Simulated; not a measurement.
## Run report: BNH$_{4}$ClF, geometry relaxation

- system: BNH$_{4}$ClF
- method: RKS revPBE-D4/6-31G*

The input holds or restrains some coordinates. It belongs to a series of runs on one base structure; here: pulled along the bonds that form and break, towards end B. Figures and captions count atoms from 1; the log counts them from 0 in places.

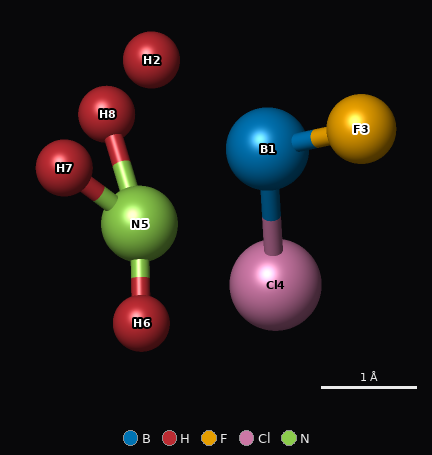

*The starting structure (ball-and-stick view, seen at a tilt; atoms are numbered from 1 in the order of the input).*

Bond lengths as drawn: B–Cl 1.86 Å, B–F 1.32 Å and H–N 1.06 to 1.30 Å.

Input file:
```yaml
crystal:
  periodic: [false, false, false]
  atoms:
    - { symbol: B, position_ang: [0.0, 0.0, 0.0] }
    - { symbol: H, position_ang: [0.0, 0.0, 1.54] }
    - { symbol: F, position_ang: [1.1431, 0.0, -0.66] }
    - { symbol: Cl, position_ang: [-1.6108, 0.0, -0.93] }
    - { symbol: "N", position_ang: [-0.2369, -1.7396, 0.5833] }
    - { symbol: H, position_ang: [-0.6522, -2.4652, -0.0683] }
    - { symbol: H, position_ang: [0.0425, -2.0107, 1.5692] }
    - { symbol: H, position_ang: [-0.1212, -0.8896, 1.5631] }
basis:
  gaussian: { orbitals: "6-31G*" }
hamiltonian:
  xc: revpbe
  dispersion: d4
relax:
  f_tol: 0.15
  max_steps: 25
  restrain:
    - { distance: [0, 4], at: 1.55, k: 30.0 }
    - { distance: [7, 1], at: 0.66, k: 30.0 }
    - { distance: [0, 1], at: 2.39, k: 30.0 }
    - { distance: [7, 4], at: 2.26, k: 30.0 }
output:
  orbitals: {}
```

Machine: 1 thread of Arm Neoverse N1, 24 GiB of memory available, shared host.

Launch command:
```bash
dft run input.yaml --threads 1 --pin off --max-ram 2048MiB --backend cpu --events-out ev --progress --plain --runs-dir out
```

What the program printed:
```
The last accepted step is kept in [file] (removed where the run ends without a failure and the disk answers)
Engine: dft, aarch64-unknown-linux-gnu
Functional definition: revPBE
  parameter kappa = 1.245
  parameter beta = 0.06672455060314922
  exchange = pbe_x(kappa = kappa, mu = beta*pi^2/3)
  correlation = pbe_c(beta = beta)
860 factors; their error is unknown
mean field evaluation 1: about -17456.8355 eV, gradient 6.1e1 eV
mean field evaluation 2: about -17399.4077 eV, gradient 1.4e2 eV
mean field evaluation 4: about -17463.8206 eV, gradient 1.3e1 eV
mean field evaluation 8: about -17464.1158 eV, gradient 1.4e-1 eV
mean field evaluation 16: about -17464.0716 eV, gradient 4.5e-4 eV
mean field -17464.07155156 eV, -641.7927919468 hartree, gradient 1.9e-5 eV, S^2 0.000000; 0 other end points of the search recorded, 0 dependent functions left out
the calculation of the forces begins
reference -17464.07157933 eV, -641.7927929673 hartree; 21, 21 occupied and 51, 51 virtual orbitals, 860 factors
relax step   1: F+E_penalty+E_count = -17464.54512741 eV  Δ(F+E_penalty+E_count) = +0.000e0 eV  max|allowed force component| = 5.187e0 eV/Å  E_restraint = 26.79699147 eV  max|allowed force component, restraints' pulls added| = 2.713e1 eV/Å  Δτ_max = 0.0000 Å  (29 SCF iters, accepted)
  distance B 0 - N 4 = 1.8500 Å
  distance H 7 - H 1 = 0.8981 Å
  distance B 0 - H 1 = 1.5400 Å
  distance H 7 - N 4 = 1.3023 Å
these checks for a lower state are left out or cut short: starts, cluster_reference, orbital_swaps, neighbouring_geometries, increment
860 factors; their error is unknown
mean field -17465.27647159 eV, -641.8370719415 hartree, gradient 1.0e-5 eV, S^2 0.000000; 0 other end points of the search recorded, 0 dependent functions left out
the calculation of the forces begins
reference -17465.27649925 eV, -641.8370729580 hartree; 21, 21 occupied and 51, 51 virtual orbitals, 860 factors
relax step   2: F+E_penalty+E_count = -17465.74721558 eV  Δ(F+E_penalty+E_count) = -1.202e0 eV  max|allowed force component| = 6.737e0 eV/Å  E_restraint = 11.76189866 eV  max|allowed force component, restraints' pulls added| = 1.741e1 eV/Å  Δτ_max = 0.1948 Å  (40 SCF iters, accepted)
  distance B 0 - N 4 = 1.7610 Å
  distance H 7 - H 1 = 0.7722 Å
  distance B 0 - H 1 = 1.8525 Å
  distance H 7 - N 4 = 1.5981 Å
these checks for a lower state are left out or cut short: starts, cluster_reference, orbital_swaps, neighbouring_geometries, increment
860 factors; their error is unknown
mean field evaluation 32: about -17466.6719 eV, gradient 2.5e-1 eV
mean field -17466.67206001 eV, -641.8883588697 hartree, gradient 1.1e-5 eV, S^2 0.000000; 0 other end points of the search recorded, 0 dependent functions left out
the calculation of the forces begins
reference -17466.67208734 eV, -641.8883598741 hartree; 21, 21 occupied and 51, 51 virtual orbitals, 860 factors
relax step   3: F+E_penalty+E_count = -17467.12699990 eV  Δ(F+E_penalty+E_count) = -1.380e0 eV  max|allowed force component| = 6.213e0 eV/Å  E_restraint = 3.42844150 eV  max|allowed force component, restraints' pulls added| = 1.012e1 eV/Å  Δτ_max = 0.1950 Å  (34 SCF iters, accepted)
  distance B 0 - N 4 = 1.6420 Å
  distance H 7 - H 1 = 0.6827 Å
  distance B 0 - H 1 = 2.1148 Å
  distance H 7 - N 4 = 1.8807 Å
these checks for a lower state are left out or cut short: starts, cluster_reference, orbital_swaps, neighbouring_geometries, increment
860 factors; their error is unknown
mean field -17468.15171249 eV, -641.9427350955 hartree, gradient 1.4e-5 eV, S^2 0.000000; 0 other end points of the search recorded, 0 dependent functions left out
the calculation of the forces begins
reference -17468.15174005 eV, -641.9427361083 hartree; 21, 21 occupied and 51, 51 virtual orbitals, 860 factors
relax step   4: F+E_penalty+E_count = -17468.59328504 eV  Δ(F+E_penalty+E_count) = -1.466e0 eV  max|allowed force component| = 3.320e0 eV/Å  E_restraint = 0.34447459 eV  max|allowed force component, restraints' pulls added| = 3.835e0 eV/Å  Δτ_max = 0.1948 Å  (34 SCF iters, accepted)
  distance B 0 - N 4 = 1.5217 Å
  distance H 7 - H 1 = 0.6766 Å
  distance B 0 - H 1 = 2.3502 Å
  distance H 7 - N 4 = 2.1175 Å
these checks for a lower state are left out or cut short: starts, cluster_reference, orbital_swaps, neighbouring_geometries, increment
860 factors; their error is unknown
mean field -17468.84508535 eV, -641.9682160781 hartree, gradient 1.2e-5 eV, S^2 0.000000; 0 other end points of the search recorded, 0 dependent functions left out
the calculation of the forces begins
reference -17468.84511426 eV, -641.9682171407 hartree; 21, 21 occupied and 51, 51 virtual orbitals, 860 factors
relax step   5: F+E_penalty+E_count = -17469.28394962 eV  Δ(F+E_penalty+E_count) = -6.907e-1 eV  max|allowed force component| = 2.844e0 eV/Å  E_restraint = 0.12896035 eV  max|allowed force component, restraints' pulls added| = 1.618e0 eV/Å  Δτ_max = 0.1945 Å  (35 SCF iters, accepted)
  distance B 0 - N 4 = 1.4880 Å
  distance H 7 - H 1 = 0.7055 Å
  distance B 0 - H 1 = 2.4280 Å
  distance H 7 - N 4 = 2.2952 Å
these checks for a lower state are left out or cut short: starts, cluster_reference, orbital_swaps, neighbouring_geometries, increment
860 factors; their error is unknown
mean field -17469.08589621 eV, -641.9770657139 hartree, gradient 9.1e-6 eV, S^2 0.000000; 0 other end points of the search recorded, 0 dependent functions left out
the calculation of the forces begins
reference -17469.08592518 eV, -641.9770667787 hartree; 21, 21 occupied and 51, 51 virtual orbitals, 860 factors
relax step   6: F+E_penalty+E_count = -17469.52279370 eV  Δ(F+E_penalty+E_count) = -2.388e-1 eV  max|allowed force component| = 1.714e0 eV/Å  E_restraint = 0.12570273 eV  max|allowed force component, restraints' pulls added| = 9.119e-1 eV/Å  Δτ_max = 0.1948 Å  (28 SCF iters, accepted)
  distance B 0 - N 4 = 1.4880 Å
  distance H 7 - H 1 = 0.7182 Å
  distance B 0 - H 1 = 2.4078 Å
  distance H 7 - N 4 = 2.2890 Å
these checks for a lower state are left out or cut short: starts, cluster_reference, orbital_swaps, neighbouring_geometries, increment
860 factors; their error is unknown
mean field evaluation 64: about -17469.1835 eV, gradient 5.8e-5 eV
mean field -17469.18353375 eV, -641.9806538276 hartree, gradient 1.0e-5 eV, S^2 0.000000; 0 other end points of the search recorded, 0 dependent functions left out
the calculation of the forces begins
reference -17469.18356287 eV, -641.9806548976 hartree; 21, 21 occupied and 51, 51 virtual orbitals, 860 factors
relax step   7: F+E_penalty+E_count = -17469.62502357 eV  Δ(F+E_penalty+E_count) = -1.022e-1 eV  max|allowed force component| = 1.544e0 eV/Å  E_restraint = 0.12541400 eV  max|allowed force component, restraints' pulls added| = 1.233e0 eV/Å  Δτ_max = 0.1985 Å  (34 SCF iters, accepted)
  distance B 0 - N 4 = 1.4824 Å
  distance H 7 - H 1 = 0.7150 Å
  distance B 0 - H 1 = 2.4070 Å
  distance H 7 - N 4 = 2.2816 Å
these checks for a lower state are left out or cut short: starts, cluster_reference, orbital_swaps, neighbouring_geometries, increment
860 factors; their error is unknown
mean field -17469.29899868 eV, -641.9848970854 hartree, gradient 2.6e-5 eV, S^2 0.000000; 0 other end points of the search recorded, 0 dependent functions left out
the calculation of the forces begins
reference -17469.29902827 eV, -641.9848981727 hartree; 21, 21 occupied and 51, 51 virtual orbitals, 860 factors
relax step   8: F+E_penalty+E_count = -17469.73769511 eV  Δ(F+E_penalty+E_count) = -1.127e-1 eV  max|allowed force component| = 2.121e0 eV/Å  E_restraint = 0.11752003 eV  max|allowed force component, restraints' pulls added| = 4.055e-1 eV/Å  Δτ_max = 0.2000 Å  (26 SCF iters, accepted)
  distance B 0 - N 4 = 1.4782 Å
  distance H 7 - H 1 = 0.7081 Å
  distance B 0 - H 1 = 2.4022 Å
  distance H 7 - N 4 = 2.2745 Å
these checks for a lower state are left out or cut short: starts, cluster_reference, orbital_swaps, neighbouring_geometries, increment
860 factors; their error is unknown
mean field -17469.33422070 eV, -641.9861914706 hartree, gradient 1.3e-5 eV, S^2 0.000000; 0 other end points of the search recorded, 0 dependent functions left out
the calculation of the forces begins
reference -17469.33425043 eV, -641.9861925634 hartree; 21, 21 occupied and 51, 51 virtual orbitals, 860 factors
relax step   9: F+E_penalty+E_count = -17469.77270776 eV  Δ(F+E_penalty+E_count) = -3.501e-2 eV  max|allowed force component| = 2.300e0 eV/Å  E_restraint = 0.13080801 eV  max|allowed force component, restraints' pulls added| = 1.039e-1 eV/Å  Δτ_max = 0.1046 Å  (28 SCF iters, accepted)
  distance B 0 - N 4 = 1.4745 Å
  distance H 7 - H 1 = 0.7115 Å
  distance B 0 - H 1 = 2.4044 Å
  distance H 7 - N 4 = 2.2729 Å
860 factors; their error is unknown
mean field evaluation 96: about -17469.3342 eV, gradient 1.1e-3 eV
```

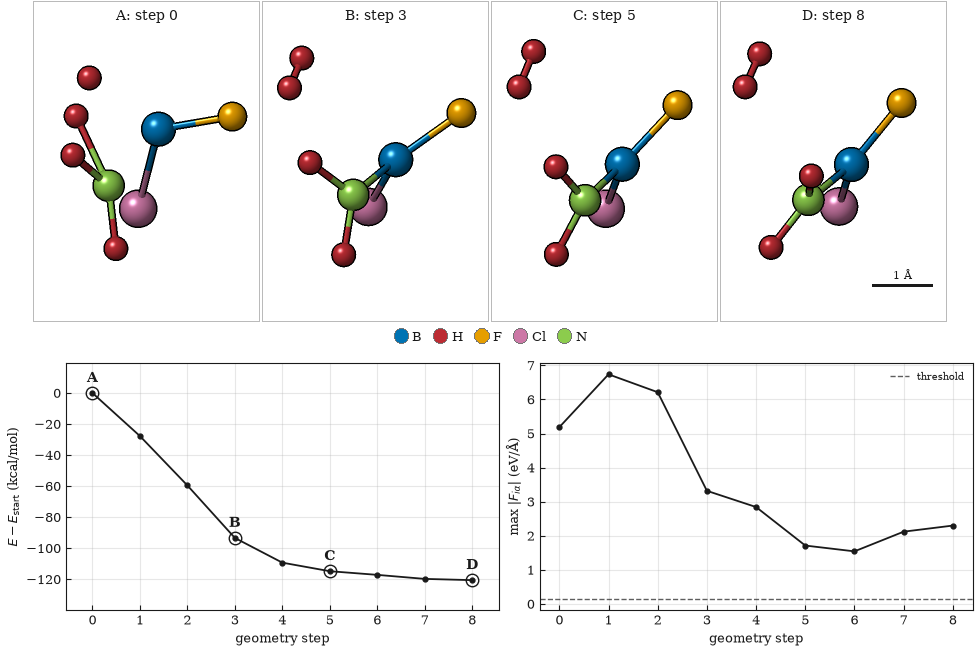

*Frames of the restrained relaxation (ball-and-stick view, seen at a tilt) above the curves, on which the letters mark them (the first geometry is step 0 here and step 1 in the log).*

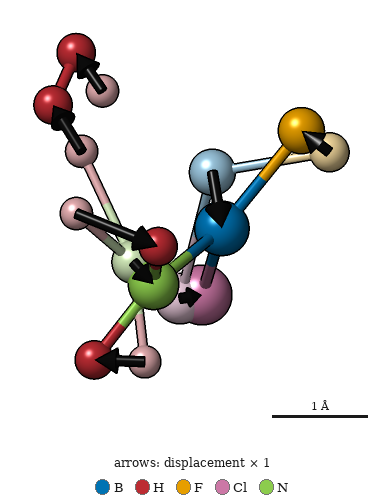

*Start (faint) and end (solid) with the displacements as black arrows, at true length (ball-and-stick view, seen at a tilt). The two geometries are laid on each other by the best rigid fit.*

The energy falls by 120.6 kcal/mol in 8 geometry steps. Largest force component: 5.2 eV/Å at the start, 2.3 eV/Å at the end. H7 moves most after the best rigid fit: 0.98 Å. By element the largest moves are H 0.98 Å, B 0.67 Å, F 0.38 Å, N 0.33 Å, Cl 0.25 Å. Among the contacts that change: N5–H8 1.302 → 2.273 Å, B1–N5 1.850 → 1.475 Å, H2–H8 0.898 → 0.711 Å, B1–Cl4 1.860 → 1.781 Å. Among the angles that change: H6–N5–H7 120.0° → 115.3°. (Atoms are counted from 1 in the order of the input.)

```
mean field -17469.33422070 eV, -641.9861914706 hartree, gradient 1.5e-5 eV, S^2 0.000000; 1 other end points of the search recorded, 0 dependent functions left out
the calculation of the forces begins
reference -17469.33425043 eV, -641.9861925634 hartree; 21, 21 occupied and 51, 51 virtual orbitals, 860 factors
Total energy: -17469.77273749 eV, -642.0023066656 hartree
Atom 0 at    -0.066311    -0.582022    -0.294288 Å, force    -0.139970    -2.300063     0.602081 eV/Å
Atom 1 at    -0.075618     0.337906     1.927162 Å, force     0.425420     1.558508     0.388639 eV/Å
Atom 2 at     1.096857     0.079893    -0.278690 Å, force     0.044674     0.050363    -0.053807 eV/Å
Atom 3 at    -1.487439     0.138892    -1.089595 Å, force     0.018906     0.000465     0.021639 eV/Å
Atom 4 at    -0.171526    -1.925407     0.304432 Å, force     0.078600     1.794028    -1.178934 eV/Å
Atom 5 at    -1.033475    -2.461697     0.288362 Å, force     0.002441     0.006218    -0.015593 eV/Å
Atom 6 at     0.596679    -2.353640     0.812505 Å, force     0.059450    -0.002140    -0.034623 eV/Å
Atom 7 at    -0.294666    -0.339023     1.927414 Å, force    -0.489523    -1.107380     0.270599 eV/Å
Dipole moment:     0.048645    -0.488248     0.267539 e Å
```

Trajectory as extended XYZ (Å, eV, eV/Å), 9 frames, from step=1 to step=9:
```
8
Properties=species:S:1:pos:R:3:forces:R:3 step=1 energy=-17464.54513
B     0.0000    0.0000    0.0000   -1.3139  -5.1873   0.6620
H     0.0000    0.0000    1.5400    0.5159   3.0888   0.1220
F     1.1431    0.0000   -0.6600    0.6766   1.4110  -0.0566
Cl   -1.6108    0.0000   -0.9300    0.7213   1.3200   0.6561
N    -0.2369   -1.7396    0.5833    0.8700  -0.1847  -0.8873
H    -0.6522   -2.4652   -0.0683   -0.1014   0.5428   1.6430
H     0.0425   -2.0107    1.5692    0.9211  -2.2926  -1.3329
H    -0.1212   -0.8896    1.5631   -2.2895   1.3019  -0.8062
8
Properties=species:S:1:pos:R:3:forces:R:3 step=2 energy=-17465.74722
B    -0.0167   -0.1308   -0.1179   -1.6167  -6.7374   0.2584
H     0.0028    0.0210    1.7282    0.4483   1.7126   0.5338
F     1.1640    0.0170   -0.6781    0.3305   1.5925   0.2031
Cl   -1.6220    0.0162   -0.9407    0.5539   1.5458   0.2309
N    -0.2142   -1.7774    0.4745    1.7050   1.8524   1.5723
H    -0.6670   -2.4848   -0.0760   -0.4290  -0.6009  -0.1217
H     0.0467   -2.0276    1.5212   -0.2205  -0.5556  -2.9771
H    -0.1290   -0.7387    1.6860   -0.7715   1.1907   0.3004
8
Properties=species:S:1:pos:R:3:forces:R:3 step=3 energy=-17467.12700
B    -0.0413   -0.2907   -0.2267   -0.7132  -6.2132   0.0637
H     0.0095    0.0546    1.8590    0.7733   3.5278   0.8233
F     1.1661    0.0399   -0.6724   -0.3417   1.2960   0.5107
Cl   -1.6232    0.0406   -0.9435    0.0845   1.3604  -0.3320
N    -0.1815   -1.8109    0.3779    2.7977   3.2860   3.2498
H    -0.6762   -2.5033   -0.0941   -1.4485  -1.4315  -0.9369
H     0.0335   -2.0207    1.4692   -0.4727  -0.1083  -3.7842
H    -0.1225   -0.6145    1.8279   -0.6794  -1.7171   0.4055
8
Properties=species:S:1:pos:R:3:forces:R:3 step=4 energy=-17468.59328
B    -0.0563   -0.4625   -0.3174    0.5546  -3.2726   0.2549
H     0.0247    0.1355    1.9541    0.7796   3.3198   0.3597
F     1.1492    0.0711   -0.6426   -1.1901   0.3662   0.5657
Cl   -1.6205    0.0719   -0.9533    0.1298   0.7249  -0.3847
N    -0.1157   -1.8428    0.3203    0.9164   1.0605   1.0172
H    -0.7181   -2.5341   -0.1125   -0.4887   0.0717   0.1392
H     0.0257   -2.0202    1.3718    0.0431   0.0396  -2.4592
H    -0.1245   -0.5240    1.9769   -0.7446  -2.3101   0.5072
8
Properties=species:S:1:pos:R:3:forces:R:3 step=5 energy=-17469.28395
B    -0.0406   -0.5658   -0.3436   -1.6601  -2.8440   0.7894
H     0.0557    0.2173    1.9525    0.6318   1.6963   0.1985
F     1.0538    0.0987   -0.5219    1.6183   1.2133   0.0321
Cl   -1.5719    0.1146   -0.9833    0.0637  -0.0094  -0.2087
N    -0.0543   -1.9191    0.2747   -0.8830   0.5891  -1.6952
H    -0.8384   -2.5198   -0.0527    0.4315   0.5623   0.5464
H     0.1585   -2.0938    1.2501    0.4427  -0.0938  -0.0750
H    -0.1983   -0.4373    2.0215   -0.6449  -1.1138   0.4125
8
Properties=species:S:1:pos:R:3:forces:R:3 step=6 energy=-17469.52279
B    -0.0733   -0.5721   -0.2922    0.5172  -1.7143   0.0590
H     0.0614    0.2614    1.9627    0.4354   1.1876   0.3969
F     1.0631    0.1548   -0.4022   -0.5513  -0.2738   0.3621
Cl   -1.5576    0.0941   -1.0520    0.2038  -0.1369   0.0419
N    -0.0780   -1.9586    0.2480   -0.8572   1.2047  -0.8446
H    -0.9494   -2.4845    0.0365    0.6097   0.3846   0.4373
H     0.3052   -2.1967    1.1739    0.1315   0.0540  -0.6830
H    -0.2070   -0.4035    1.9226   -0.4892  -0.7059   0.2304
8
Properties=species:S:1:pos:R:3:forces:R:3 step=7 energy=-17469.62502
B    -0.0718   -0.5944   -0.3204    0.7714  -1.5437   0.8103
H     0.0410    0.2656    1.9248    0.4714   1.2890   0.4801
F     1.0488    0.1766   -0.2678   -0.5579  -0.6057  -0.1087
Cl   -1.5183    0.0962   -1.0772   -0.1219  -0.0353  -0.2111
N    -0.1120   -1.9710    0.2281   -0.3196   1.1657  -0.2183
H    -1.0413   -2.4402    0.1803    0.9108   0.3068   0.2121
H     0.4614   -2.2502    1.0638   -0.5714   0.2885  -1.2332
H    -0.2433   -0.3877    1.8657   -0.5827  -0.8652   0.2689
8
Properties=species:S:1:pos:R:3:forces:R:3 step=8 energy=-17469.73769
B    -0.0627   -0.5783   -0.2953   -0.0683  -2.1213   0.3852
H    -0.0480    0.3030    1.9394    0.4917   1.6754   0.4724
F     1.0807    0.1250   -0.2941   -0.0640  -0.1777   0.0599
Cl   -1.4924    0.1269   -1.0994    0.0224  -0.0583   0.0429
N    -0.1516   -1.9437    0.2639    0.2448   1.5852  -0.7428
H    -1.0413   -2.4437    0.2799    0.1598   0.1212  -0.0183
H     0.5547   -2.3278    0.9048   -0.2207   0.2111  -0.4055
H    -0.2750   -0.3664    1.8980   -0.5657  -1.2356   0.2062
8
Properties=species:S:1:pos:R:3:forces:R:3 step=9 energy=-17469.77271
B    -0.0663   -0.5820   -0.2943   -0.1400  -2.3001   0.6021
H    -0.0756    0.3379    1.9272    0.4254   1.5585   0.3886
F     1.0969    0.0799   -0.2787    0.0447   0.0504  -0.0538
Cl   -1.4874    0.1389   -1.0896    0.0189   0.0005   0.0216
N    -0.1715   -1.9254    0.3044    0.0786   1.7940  -1.1789
H    -1.0335   -2.4617    0.2884    0.0024   0.0062  -0.0156
H     0.5967   -2.3536    0.8125    0.0595  -0.0021  -0.0346
H    -0.2947   -0.3390    1.9274   -0.4895  -1.1074   0.2706
```

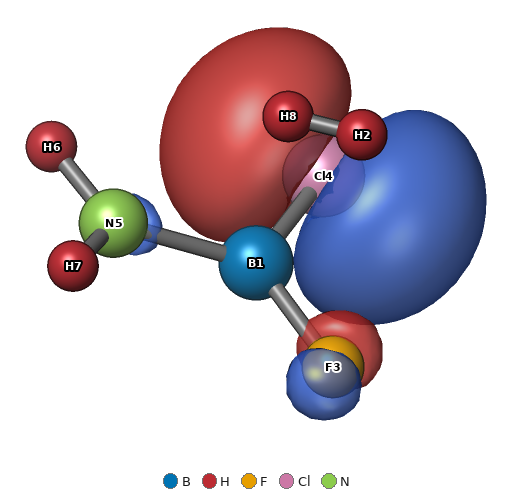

*The HOMO−1 at ±0.15 Å⁻³ᐟ² (red and blue are the two phases), seen from the side.*

Its energy is −7.53 eV.

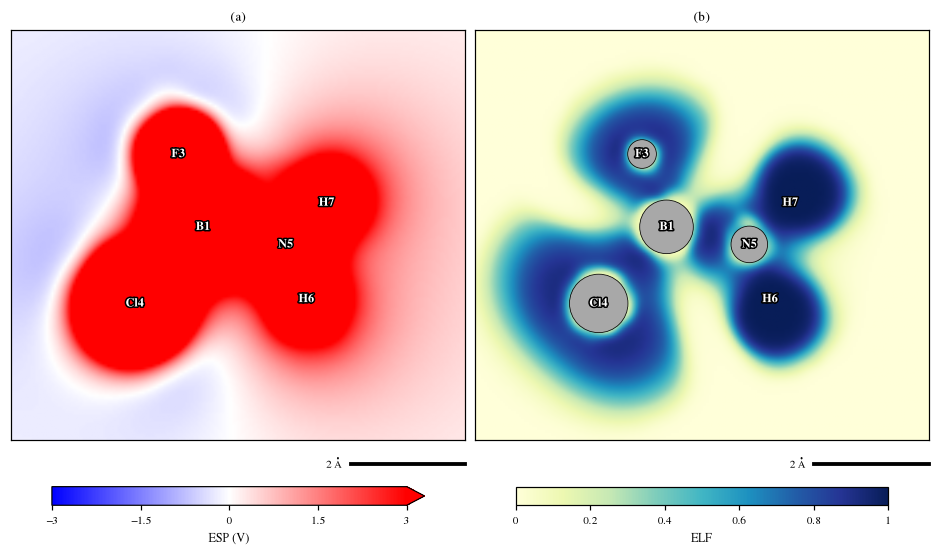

*(a) molecular electrostatic potential; (b) electron localisation function on the plane of atoms B1, N5 and H6. Grey discs, where drawn, cover atomic cores.*

Atoms in the plane: B, F, Cl, N and H.

Summary:

- outcome: converged under the restraints of the input
- total energy: −17469.7727 eV
- mean-field energy: −17469.3343 eV
- largest force (length of the vector) at the end, held atoms and coordinates included: 2.382 eV/Å
- wall time: 38 s
- peak memory: 0.16 GiB
